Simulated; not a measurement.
Input file:

```
crystal:
  periodic: [false, false, false]
  atoms:
    - { symbol: B, position_ang: [-0.22393, 1.89832, -0.43545] }
    - { symbol: C, position_ang: [0.34336, 0.97401, 0.44038] }
    - { symbol: "N", position_ang: [0.41202, -0.39443, 0.60083] }
    - { symbol: Si, position_ang: [-0.14061, -1.73364, -0.10032] }
    - { symbol: H, position_ang: [-0.27826, 0.90811, -0.45256] }
    - { symbol: H, position_ang: [0.90724, 1.47436, 1.24139] }
    - { symbol: H, position_ang: [0.32462, -2.92643, 0.58473] }
    - { symbol: H, position_ang: [-0.99279, -2.04839, -1.25209] }
magnetization:
  spin_polarized: true
basis:
  gaussian: { orbitals: cc-pVDZ }
hamiltonian:
  xc: pbe0
relax:
  f_tol: 0.02
  max_steps: 50
output:
  orbitals: {}
```

Run with:

```sh
dft run input.yaml --threads 2 --pin off --max-ram 3072MiB --backend cpu --events-out ev --progress --plain --runs-dir out
```

The fields are those of the run's last geometry, not of the input's.

Computed with UKS PBE0/cc-pVDZ.

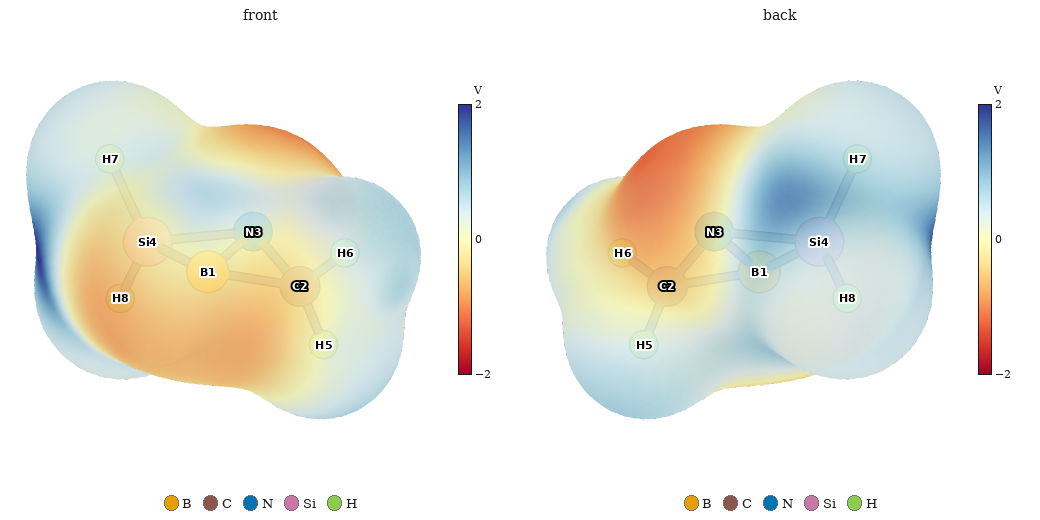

CH₄BNSi. The molecular electrostatic potential painted on the density surface at 0.002 e/bohr³, seen from the front and from behind; red is negative and blue positive.

**Which sites attract a positive test charge, and which a negative one?**

A positive charge is drawn to the negative regions and a negative charge to the positive ones. The most negative region (about −1.2 V) lies over N3, the most positive (about +1.9 V) over Si4. N3 is a likely acceptor of a hydrogen bond.

Timing: the PBE0/cc-pVDZ relaxation behind this (8 atoms in its input) took 84 s of wall time on 2 threads of Intel Xeon at 2.8 GHz (Skylake/Cascade Lake), with a peak memory of 0.24 GiB. The host was shared, so the time is rough. The program was a development build.
